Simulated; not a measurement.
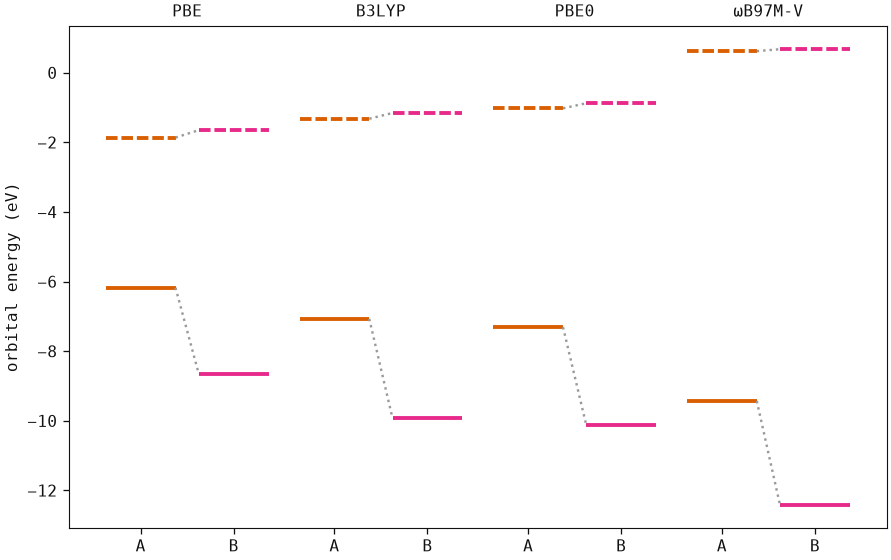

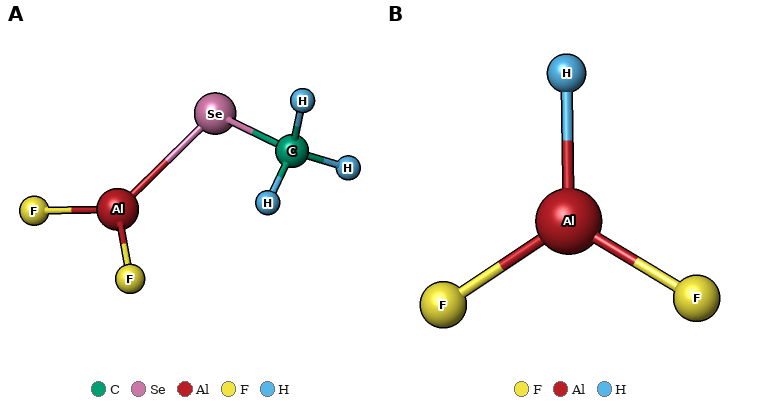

One change: A, CH₃AlF₂Se (SMILES C[Se][Al]([F])[F]), becomes B, AlHF₂ (SMILES [F][AlH][F]). CH₃Se (bound through Se) on Al is replaced by H. HOMO (solid) and LUMO (dashed) computed in def2-TZVPP at PBE0-D4/def2-TZVP geometries, both minima by their frequencies, gas phase. Empty levels above zero depend strongly on the basis.

> What does the change do to HOMO and LUMO?

PBE: the HOMO falls by 2.47 eV, the LUMO rises by 0.21 eV, and the separation goes from 4.32 to 7.00 eV. B3LYP: the HOMO falls by 2.86 eV, the LUMO rises by 0.17 eV, and the separation goes from 5.75 to 8.77 eV. PBE0: the HOMO falls by 2.81 eV, the LUMO rises by 0.15 eV, and the separation goes from 6.29 to 9.25 eV. ωB97M-V: the HOMO falls by 2.99 eV, the LUMO rises by 0.06 eV, and the separation goes from 10.05 to 13.10 eV.

> Do the functionals agree on the effect?

They agree on the direction for both levels; the HOMO shift lies between −2.99 and −2.47 eV and the LUMO shift between 0.06 and 0.21 eV, while the separations themselves differ by up to 6.1 eV between functionals.

Caveats: one conformer of each flexible molecule.
